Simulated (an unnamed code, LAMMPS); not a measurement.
# Glassy CaAl2Si2O8 (130 atoms) in motion, part 2 of 3

Wanted: a short trajectory of glassy CaAl2Si2O8 (130 atoms) with its pair distributions.

unnamed code; Kohn-Sham DFT, RPBE, PAW (set soft_2), plane waves.

The cell: 20 Al, 10 Ca, 80 O and 20 Si. The quench rate of 10 K/ps far exceeds what a furnace or splat quench reaches. The starting topology of bonds comes from the classical model. Only the Γ point is sampled, in a cell whose shortest periodic width is 12 Å.

So far. Step 3 (Single point at the start): Neighbours are counted within 2.19 Å (O-Al), 2.12 Å (O-Si), 2.93 Å (O-Ca).

### Step 4. Dynamics at 600 K

Without a thermostat the total energy must stay constant, which tests forces and time step. The time step is 1.0 fs.

The input, input.yaml:

```yaml
crystal:
  lattice:
    - [11.9487, 0.0, 0.0]
    - [0.0, 11.9487, 0.0]
    - [0.0, 0.0, 11.9487]
  atoms:
    [... the 130 atom lines of step 3 ...]
kpoints:
  mp_grid: { grid: [1, 1, 1] }
hamiltonian:
  xc: rpbe
scf:
  occupations: { method: fixed }
output:
  forces: true
md:
  timestep: 1.0
  n_steps: 164
  ensemble: nve
  temperature: 600
  initial_velocities: maxwell_boltzmann
  seed: 5517
```

On the command line:

```
dft run input.yaml --threads 4 --pin off --max-ram 8192MiB --backend cpu --events-out ev --progress --plain --runs-dir out
```

Numbers of over 12 decimals in the logs are rounded to 6 here.

Output:

```text
Warning: md: disabling space-group detection — thermal motion breaks the input geometry's symmetry, so no spatial operation reduces the k-mesh or symmetrises the density; time reversal is kept, so that k and −k are solved as one point where they differ and the mesh holds both, and exact exchange and, on two spinor components, a DFT+U term hold to it where the run has them: [...]
[...]
Crystal: 130 atoms, lattice volume = 1705.933 Å³
Basis set: ecut = 420 eV, 33371 PW (Γ), exchange–correlation on 160×160×160 points (8 copies of the dense FFT grid, shifted against one another)
Bands: 490, of which v1, the nominal top of the filled ones, is band 360 counted from 1 (359 counted from 0)
Symmetry: 1 space group operations
k-points: 1
[...]
SCF iter   1: F=—  HF=-87492.316954 eV  |F-HF|=—  |Δ(HF+E_count)|=         —  Δρ=4.41e-3  dr2=3.78e-1  ethr=1.77e-3  ⟨swp⟩=6.0  Hψ=1633  notcnv=0  defer=128
[...]
SCF iter   9: F=-87492.285531 eV  HF=-87492.285531 eV  |F-HF|=4.13e-8  |Δ(HF+E_count)|=   5.97e-7  Δρ=2.12e-6  dr2=7.20e-8  ethr=1.39e-11  ⟨swp⟩=3.0  Hψ=1551  notcnv=0
SCF 1 converged in 9 iterations: F = -87492.285531 eV  dr2 = 7.20e-8
[...]
md step     0: t =     0.00 fs  T =   600.0 K  F+E_penalty+E_count = -87492.28553059 eV  E_kin = 10.004724 eV  conserved = -87482.28080667 eV  (9 SCF iters)
[... from here on, the SCF cycles and remarks between the steps are left out ...]
md step     1: t =     1.00 fs  T =   603.8 K  F+E_penalty+E_count = -87492.34748926 eV  E_kin = 10.067725 eV  conserved = -87482.27976445 eV  (9 SCF iters)
md step     2: t =     2.00 fs  T =   608.8 K  F+E_penalty+E_count = -87492.43061683 eV  E_kin = 10.152061 eV  conserved = -87482.27855541 eV  (9 SCF iters)
md step     3: t =     3.00 fs  T =   616.2 K  F+E_penalty+E_count = -87492.55229713 eV  E_kin = 10.274576 eV  conserved = -87482.27772146 eV  (9 SCF iters)
md step     4: t =     4.00 fs  T =   626.5 K  F+E_penalty+E_count = -87492.72410458 eV  E_kin = 10.446446 eV  conserved = -87482.27765820 eV  (9 SCF iters)
md step     5: t =     5.00 fs  T =   639.7 K  F+E_penalty+E_count = -87492.94584089 eV  E_kin = 10.667373 eV  conserved = -87482.27846795 eV  (4 SCF iters)
md step     6: t =     6.00 fs  T =   655.1 K  F+E_penalty+E_count = -87493.20389480 eV  E_kin = 10.923941 eV  conserved = -87482.27995337 eV  (4 SCF iters)
md step     7: t =     7.00 fs  T =   671.2 K  F+E_penalty+E_count = -87493.47407068 eV  E_kin = 11.192330 eV  conserved = -87482.28174026 eV  (4 SCF iters)
md step     8: t =     8.00 fs  T =   686.3 K  F+E_penalty+E_count = -87493.72714982 eV  E_kin = 11.443705 eV  conserved = -87482.28344465 eV  (3 SCF iters)
md step     9: t =     9.00 fs  T =   698.7 K  F+E_penalty+E_count = -87493.93482330 eV  E_kin = 11.650048 eV  conserved = -87482.28477542 eV  (3 SCF iters)
md step    10: t =    10.00 fs  T =   707.0 K  F+E_penalty+E_count = -87494.07423226 eV  E_kin = 11.788653 eV  conserved = -87482.28557890 eV  (9 SCF iters)
md step    11: t =    11.00 fs  T =   710.3 K  F+E_penalty+E_count = -87494.13046395 eV  E_kin = 11.844638 eV  conserved = -87482.28582565 eV  (4 SCF iters)
md step    12: t =    12.00 fs  T =   708.4 K  F+E_penalty+E_count = -87494.09722802 eV  E_kin = 11.811668 eV  conserved = -87482.28556006 eV  (4 SCF iters)
md step    13: t =    13.00 fs  T =   701.2 K  F+E_penalty+E_count = -87493.97634743 eV  E_kin = 11.691497 eV  conserved = -87482.28485034 eV  (4 SCF iters)
md step    14: t =    14.00 fs  T =   689.3 K  F+E_penalty+E_count = -87493.77681107 eV  E_kin = 11.493061 eV  conserved = -87482.28374962 eV  (3 SCF iters)
md step    15: t =    15.00 fs  T =   673.6 K  F+E_penalty+E_count = -87493.51392050 eV  E_kin = 11.231619 eV  conserved = -87482.28230164 eV  (3 SCF iters)
md step    16: t =    16.00 fs  T =   655.4 K  F+E_penalty+E_count = -87493.20856085 eV  E_kin = 10.927987 eV  conserved = -87482.28057373 eV  (4 SCF iters)
md step    17: t =    17.00 fs  T =   636.1 K  F+E_penalty+E_count = -87492.88599899 eV  E_kin = 10.607286 eV  conserved = -87482.27871327 eV  (3 SCF iters)
md step    18: t =    18.00 fs  T =   617.5 K  F+E_penalty+E_count = -87492.57340728 eV  E_kin = 10.296429 eV  conserved = -87482.27697833 eV  (4 SCF iters)
md step    19: t =    19.00 fs  T =   600.9 K  F+E_penalty+E_count = -87492.29589028 eV  E_kin = 10.020212 eV  conserved = -87482.27567835 eV  (3 SCF iters)
md step    20: t =    20.00 fs  T =   587.5 K  F+E_penalty+E_count = -87492.07189389 eV  E_kin = 9.796850 eV  conserved = -87482.27504426 eV  (9 SCF iters)
md step    21: t =    21.00 fs  T =   577.8 K  F+E_penalty+E_count = -87491.90971086 eV  E_kin = 9.634578 eV  conserved = -87482.27513300 eV  (4 SCF iters)
md step    22: t =    22.00 fs  T =   571.6 K  F+E_penalty+E_count = -87491.80656004 eV  E_kin = 9.530749 eV  conserved = -87482.27581067 eV  (4 SCF iters)
md step    23: t =    23.00 fs  T =   568.2 K  F+E_penalty+E_count = -87491.75056112 eV  E_kin = 9.473744 eV  conserved = -87482.27681759 eV  (4 SCF iters)
[...]
md step   157: t =   157.00 fs  T =   626.7 K  F+E_penalty+E_count = -87492.72837428 eV  E_kin = 10.449773 eV  conserved = -87482.27860131 eV  (3 SCF iters)
md step   158: t =   158.00 fs  T =   616.1 K  F+E_penalty+E_count = -87492.55060727 eV  E_kin = 10.273333 eV  conserved = -87482.27727419 eV  (4 SCF iters)
md step   159: t =   159.00 fs  T =   607.8 K  F+E_penalty+E_count = -87492.41058973 eV  E_kin = 10.134220 eV  conserved = -87482.27636940 eV  (4 SCF iters)
md step   160: t =   160.00 fs  T =   602.6 K  F+E_penalty+E_count = -87492.32326308 eV  E_kin = 10.047260 eV  conserved = -87482.27600337 eV  (9 SCF iters)
md step   161: t =   161.00 fs  T =   600.9 K  F+E_penalty+E_count = -87492.29506987 eV  E_kin = 10.018903 eV  conserved = -87482.27616649 eV  (4 SCF iters)
md step   162: t =   162.00 fs  T =   602.5 K  F+E_penalty+E_count = -87492.32400005 eV  E_kin = 10.047240 eV  conserved = -87482.27675997 eV  (3 SCF iters)
md step   163: t =   163.00 fs  T =   607.1 K  F+E_penalty+E_count = -87492.40103417 eV  E_kin = 10.123381 eV  conserved = -87482.27765273 eV  (4 SCF iters)
md step   164: t =   164.00 fs  T =   613.7 K  F+E_penalty+E_count = -87492.51212857 eV  E_kin = 10.233400 eV  conserved = -87482.27872857 eV  (9 SCF iters)
SCF converged after 9 iterations
Free energy (F): -87492.512129 eV
[...]
Internal energy: -87492.512129 eV  (E = F + TS)
E sigma→0 (E₀):  -87492.512129 eV
Fermi energy:    4.555253 eV
[...]
--- Forces (eV/Å), atoms counted from 1 ---
  atom   1  Al     1.55924448    -1.10842380     0.28112266
  atom   2  Al     0.04617930     2.98034659     3.07949032
  atom   3  Al    -0.92720977    -2.58569049     0.36110104
  atom   4  Al    -0.61184208     0.26068610     2.09223276
  atom   5  Al    -2.63726099    -1.40662780    -0.48427637
  atom   6  Al    -2.33137224     1.36472730     1.04498272
  atom   7  Al    -0.85230514     1.39439161    -1.37534358
  atom   8  Al     1.75710956    -0.42675733     1.04841288
  atom   9  Al    -1.44975064     0.33455873    -0.42343536
  atom  10  Al     1.19160151     1.75324412     0.95482640
  atom  11  Al     3.19126961    -0.41042250    -2.53653990
  atom  12  Al     0.21800183     0.69004780    -1.62237044
  atom  13  Al     0.64970636    -0.48884880     0.70973865
  atom  14  Al     0.46064646    -0.29756617    -1.43011498
[...]
atom 129  Si    -0.28217358     1.19741253     1.43018787
  atom 130  Si    -0.91118546    -1.09516718     0.47988916
  max |Σ_I F_I| component: 4.57e-5 eV/Å
--- MD trajectory: 164 steps, t = 0.0 → 164.0 fs ---
  final state: T = 613.7 K   F+E_penalty+E_count = -87492.51212857 eV   E_kin = 10.233400 eV
  conserved energy: peak-to-peak 1.232e-2 eV (9.480e-5 eV/atom) over 164.0 fs
```

Run time: 39 min. Hardware: 4 threads of Arm Neoverse V1, shared host; peak memory 2.3 GiB.

The program notes that it switched symmetry off.

The trajectory, sampled:

```csv
time (fs),T (K),potential (meV/atom),conserved (meV/atom)
0.0,600,0.0,0.00
11.0,710,-14.2,-0.04
22.0,572,3.7,0.04
33.0,549,6.6,0.04
44.0,645,-5.8,-0.01
55.0,609,-1.2,0.01
66.0,639,-4.9,0.01
77.0,650,-6.4,0.02
87.0,651,-6.6,0.00
98.0,600,0.0,0.03
109.0,549,6.6,0.02
120.0,651,-6.6,-0.03
131.0,574,3.4,0.05
142.0,577,2.9,0.02
153.0,664,-8.2,-0.02
164.0,614,-1.7,0.02
```

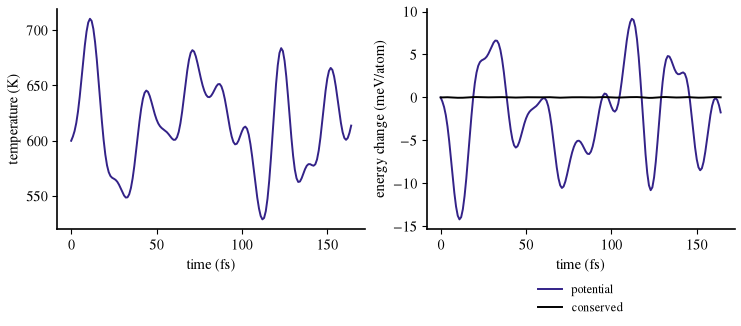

Temperature and energies against time.

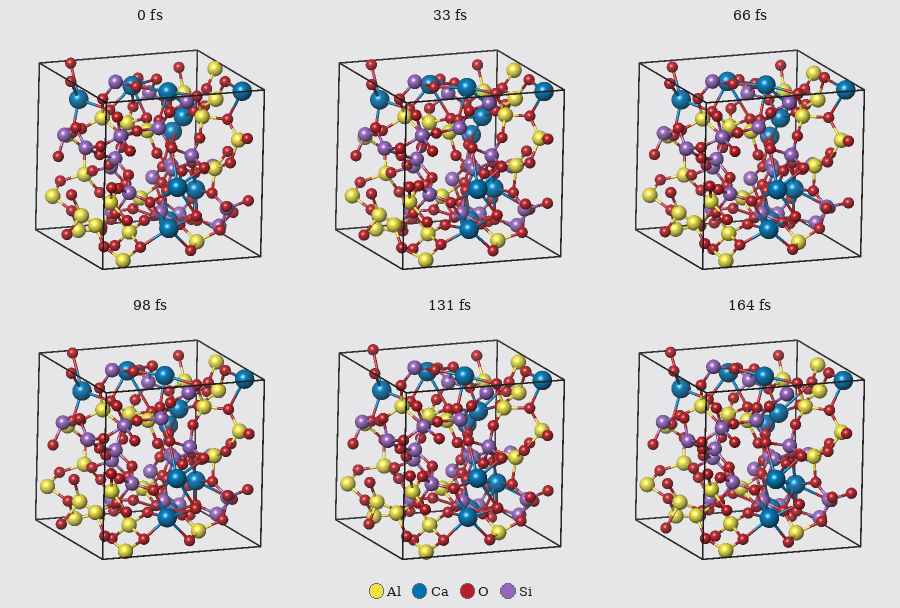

6 frames of the run.

Mean square displacement from the first frame to the last: Al 0.084 Å², Ca 0.25 Å², O 0.13 Å², Si 0.063 Å².

The mean square displacement by time lag:

```csv
time lag (fs),Al (Å²),Ca (Å²),O (Å²),Si (Å²)
1.0,6.0e-5,3.0e-5,9.5e-5,5.9e-5
7.0,0.00284,0.00149,0.00440,0.00272
14.0,0.0101,0.00585,0.0152,0.00916
24.0,0.0219,0.0164,0.0324,0.0184
31.0,0.0279,0.0262,0.0430,0.0230
38.0,0.0315,0.0374,0.0529,0.0270
44.0,0.0335,0.0477,0.0614,0.0306
51.0,0.0358,0.0600,0.0703,0.0350
58.0,0.0391,0.0723,0.0779,0.0393
68.0,0.0454,0.0895,0.0879,0.0450
75.0,0.0499,0.101,0.0956,0.0489
82.0,0.0535,0.113,0.103,0.0521
```

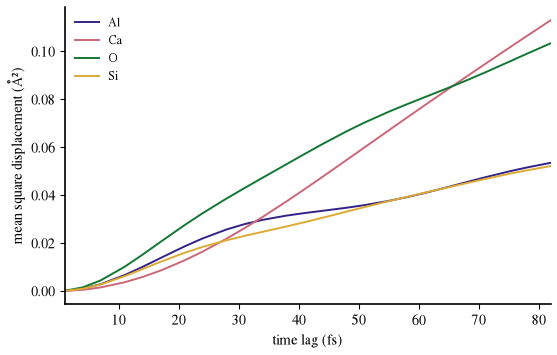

Mean square displacement, plotted against time lag.

Over the second half of 164 fs the temperature averages 609 K with swings of 39 K r.m.s. The conserved energy stays within 0.095 meV/atom, peak to peak. From first frame to last Ca has the largest mean square displacement, 0.25 Å² at the end; the farthest move is 0.93 Å. The run spans 0.16 ps, too short for its means to be equilibrium values.

### Step 5. Local order late in the run

The g(r) is a mean over the second half.

Density 2.71 g/cm³, 13.12 Å³ an atom.

Mean of 15 frames. Pair distribution functions g(r), in bins of 0.2 Å:

```csv
r (Å),total,O-O,O-Al,O-Si,O-Ca,Al-Al,Al-Si
1.50,0.45,0.00,0.02,2.36,0.00,0.00,0.00
1.70,3.07,0.00,6.43,9.71,0.00,0.00,0.00
1.90,0.80,0.00,3.92,0.33,0.00,0.00,0.00
2.10,0.11,0.00,0.22,0.00,0.70,0.00,0.00
2.30,0.34,0.02,0.00,0.00,3.52,0.00,0.00
2.50,0.53,0.95,0.02,0.02,1.77,0.00,0.00
2.70,1.41,3.23,0.14,0.05,1.24,0.85,0.11
2.90,1.19,2.27,0.27,0.08,0.97,1.89,1.25
3.10,1.17,1.33,0.52,0.34,0.62,3.53,3.90
3.30,0.95,0.86,0.74,0.65,0.66,1.98,2.75
3.50,0.92,0.69,1.35,1.12,0.56,0.65,0.27
3.70,0.99,0.67,1.38,1.34,0.89,0.63,0.39
3.90,0.94,0.55,1.23,1.55,0.94,0.40,0.59
4.10,1.06,0.65,1.29,1.79,0.95,0.87,0.85
4.30,1.10,0.64,1.78,1.57,0.90,0.67,1.02
4.50,1.06,0.78,1.31,1.28,1.33,0.83,0.81
4.70,1.03,1.15,0.83,0.78,1.46,1.38,0.87
4.90,0.99,1.31,0.56,0.65,1.36,0.62,1.18
5.10,1.00,1.48,0.50,0.57,1.12,0.49,1.14
5.30,1.01,1.34,0.77,0.60,0.95,1.27,1.09
5.50,0.98,1.16,0.95,0.83,0.78,0.70,1.10
5.70,0.99,0.95,0.99,1.08,0.86,1.07,1.35
5.90,1.02,0.90,1.13,1.17,0.79,1.08,1.33
```

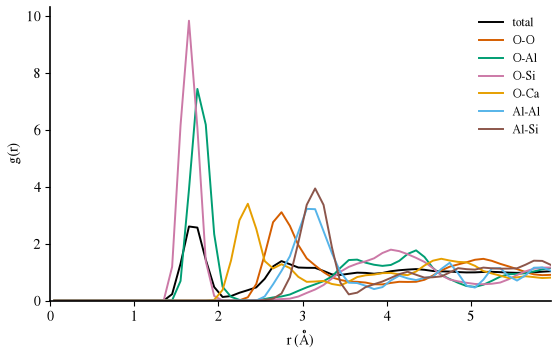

Pair distribution functions, lightly smoothed.

[end of part 2 of 3]

[Logs are printed without paths, hosts, clocks, repeated set-up lines and the standing remarks that a program may print on its own settings, such as how far it seeks lower states.]

[Hosts, paths, dates, database ids (printed as entryN), source tags and the programs' standing remarks are cut or masked in the printed files.]
